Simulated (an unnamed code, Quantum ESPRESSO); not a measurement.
# NbN(001): the work function at a withheld member of a series

How the rows were computed: Quantum ESPRESSO 7.5, PBE, GBRV ultrasoft. Symmetric 1×1 slabs with 16 Å of vacuum in the starting cell; the two outer layers of each face relax in a periodic cell and the inner ones are held; a run under open boundaries (ESM, bc1) then gives the work function. Cold smearing of 0.02 Ry, one mesh for all thicknesses. The slabs take the lattice constants of the bulk relaxed by the same program. The series steps the number of layers.

| number of layers | work function (eV) |
| --- | --- |
| 3 layers | 3.3101 |
| 4 layers | 3.2228 |
| 6 layers | 3.1901 |
| 7 layers | 3.1583 |
| 8 layers | 3.1628 |
| 9 layers | 3.1762 |

To predict: What is the work function at 5 layers?

**Worked estimate.** The rows at 4 layers and 6 layers give a slope of (3.1901 − (3.2228))/(6 − (4)) = −0.01635, so a straight line gives 3.2065 eV. A parabola through these and the row at 3 layers gives 3.1828 eV.

What the calculation gave: 3.2091 eV. The line misses by −0.0026 and the parabola by −0.0263 eV. The line does better here.

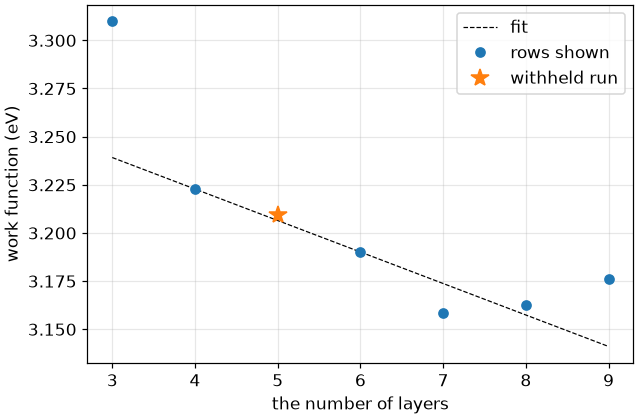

The rows shown, the fit and the withheld run.

**Limits.** Unreconstructed faces. One mesh, so part of the swing with thickness is sampling.

Measured cost of this study's runs, whether or not they are used above (Quantum ESPRESSO's pw.x, PBE, NbN, k-mesh 12×12×1, cutoff 40 Ry), all on 4 MPI ranks of Arm Neoverse V1, shared host:

| run | atoms | wall time |
| --- | --- | --- |
| relaxation of atoms | 6 | 5.3 min |
| SCF | 6 | 3.8 min |
| relaxation of atoms | 8 | 15 min |
| SCF | 8 | 5.4 min |
| relaxation of atoms | 10 | 12 min |
| SCF | 10 | 6.6 min |
| relaxation of atoms | 12 | 25 min |
| SCF | 12 | 9.2 min |
| relaxation of atoms | 14 | 29 min |
| SCF | 14 | 12 min |
| relaxation of atoms | 16 | 47 min |
| SCF | 16 | 19 min |
| relaxation of atoms | 18 | 57 min |
| SCF | 18 | 23 min |
